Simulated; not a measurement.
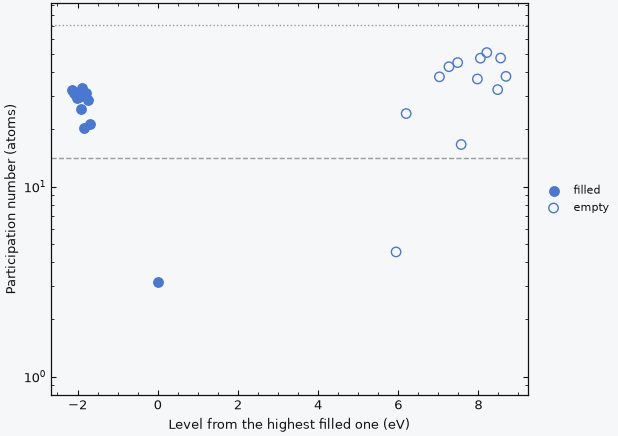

Levels near the gap of a 71-atom cell against the number of atoms over which each spreads (dotted: all atoms; dashed: a fifth of them). Host SiO₂ with F on a site of O and a vacancy of Si. System: Si₂₃O₄₇F (defect cell), 71 atoms in the cell, cell charge +1 e. Method: DFT, HSE06, PAW, plane waves, one k point, (0.25, 0.25, 0.25), 420 eV cutoff, Fermi-Dirac smearing of 0.01 eV.

2 of the 24 levels shown spread over less than a fifth of the cell: 0.00 eV (filled, over about 3 atoms, mostly O) and 5.95 eV (empty, over about 5 atoms, mostly O). The lowest empty level lies 5.95 eV above the highest filled one.

One k point in a finite cell, so levels carry errors of tenths of an eV.

Time and hardware: the HSE06 single point behind this (71 atoms in its input) took 22 s of wall time on one NVIDIA GB300 GPU, with 8 threads of Arm Neoverse V2. The host was shared, so the time is rough. The program was a development build.
